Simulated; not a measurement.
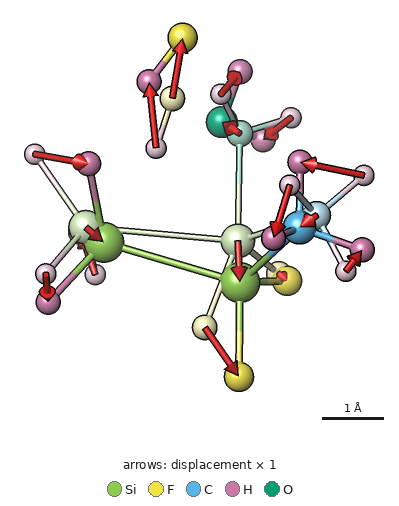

This is a relaxation of CH9F3OSi2 (started from a transition state, displaced along its imaginary mode). The starting structure is drawn faded, the final one solid; red arrows show the displacements, at their true length. The two geometries are superimposed by the best rigid fit.

The picture is a ball-and-stick view, seen at a tilt.

Theory: RKS PBE0-D4/def2-TZVP.

Input file:
```yaml
crystal:
  periodic: [false, false, false]
  atoms:
    - {symbol: Si, position_ang: [-0.561972, 0.500051, -0.362870]}
    - {symbol: Si, position_ang: [1.417561, -0.557812, -1.488969]}
    - {symbol: F, position_ang: [-1.961074, 0.376806, -1.152321]}
    - {symbol: F, position_ang: [0.093709, 1.699272, -1.241102]}
    - {symbol: C, position_ang: [-0.781297, 1.352102, 1.288226]}
    - {symbol: H, position_ang: [-0.197112, -1.463495, 1.019847]}
    - {symbol: O, position_ang: [-0.963506, -1.303882, 0.311975]}
    - {symbol: H, position_ang: [1.191802, -0.588440, 0.489532]}
    - {symbol: F, position_ang: [1.118414, -1.045665, 1.222203]}
    - {symbol: H, position_ang: [2.516398, 0.393774, -1.710122]}
    - {symbol: H, position_ang: [1.979507, -1.936773, -1.312952]}
    - {symbol: H, position_ang: [0.481457, -0.610585, -2.620619]}
    - {symbol: H, position_ang: [-1.578686, 0.906169, 1.881028]}
    - {symbol: H, position_ang: [-1.029793, 2.403541, 1.125012]}
    - {symbol: H, position_ang: [0.132319, 1.313351, 1.882636]}
    - {symbol: H, position_ang: [-1.857827, -1.438314, 0.668495]}
basis:
  gaussian: {orbitals: def2-TZVP}
hamiltonian: {xc: pbe0, dispersion: d4}
relax: {f_tol: 0.005, max_steps: 200}
```

Run as
```bash
dft run in.yaml --threads 4 --pin off --events-out ev --progress --plain --max-ram 46080MiB --backend cuda --devices 0, --max-vram 37GiB
```

### What did the optimiser do to the structure, and how much energy did it gain?

Over 37 accepted moves (42 points after the start) the energy falls by 180.1 kJ/mol. The largest force component goes from 7.3 to 0.0024 eV/Å. The line search rejected the trial steps at points 14, 19, 25, 34, 40 of the run, counted from 0. H11 moves most after the best rigid fit: 1.35 Å. By element the largest moves are H 1.35 Å, F 1.01 Å, Si 0.71 Å, O 0.47 Å, C 0.40 Å. Near-neighbour distances that change, for instance: Si1–O7 1.967 → 2.998 Å, Si2–H8 1.992 → 2.915 Å, Si1–Si2 2.511 → 2.347 Å, H6–O7 1.055 → 0.962 Å. Bonds break: Si1–O7 (1.97 → 3.00 Å). Among the angles between lasting bonds that change: Si2–Si1–F4 75.5° → 107.1°, Si1–Si2–H12 81.9° → 113.1°, Si1–Si2–H11 129.1° → 110.1°.

Timing: the PBE0-D4/def2-TZVP run behind this (16 atoms in its input) needed 73 s (wall time) on one NVIDIA H100 GPU, with 4 threads of AMD EPYC 7R13. The host and GPU were shared, and the program was a development build.
